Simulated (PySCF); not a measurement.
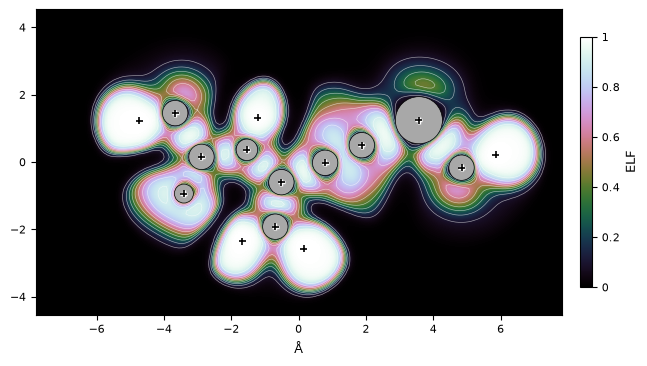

The ELF on a plane through atoms (crosses mark nuclei in the plane; grey discs cover the cores).

Method: PySCF 2.14.0, PBE0/pcSseg-1, SCF density, gas phase, non-relativistic.

Candidates:
A. C7H11NOSi (SMILES C=C(C#C[SiH2]C)NC(C)=O)
B. C6H10BClSi (SMILES CB(C)C1=CC=C(Cl)[SiH2]1)
C. C7H10OSi (SMILES C=C(C#C[SiH2]C)C(C)=O)

Q: Which system is this?

A: Candidate A: C7H11NOSi on the plane of atoms C4, Si5 and C6, which holds C, Si, N, O and H. C–O (1.21 Å): the ELF peaks at about 0.85 between the atoms: a short, multiple covalent bond. C–C (1.21 Å): the ELF peaks at about 0.85 between the atoms; a multiple bond.

Timing: 3 timed runs behind this (PBE0/pcSseg-1 NMR shielding; inputs of 19 to 21 atoms) took 43 to 63 s of wall time each, on one thread of Arm Neoverse V2. The hosts were shared, so the times are rough.
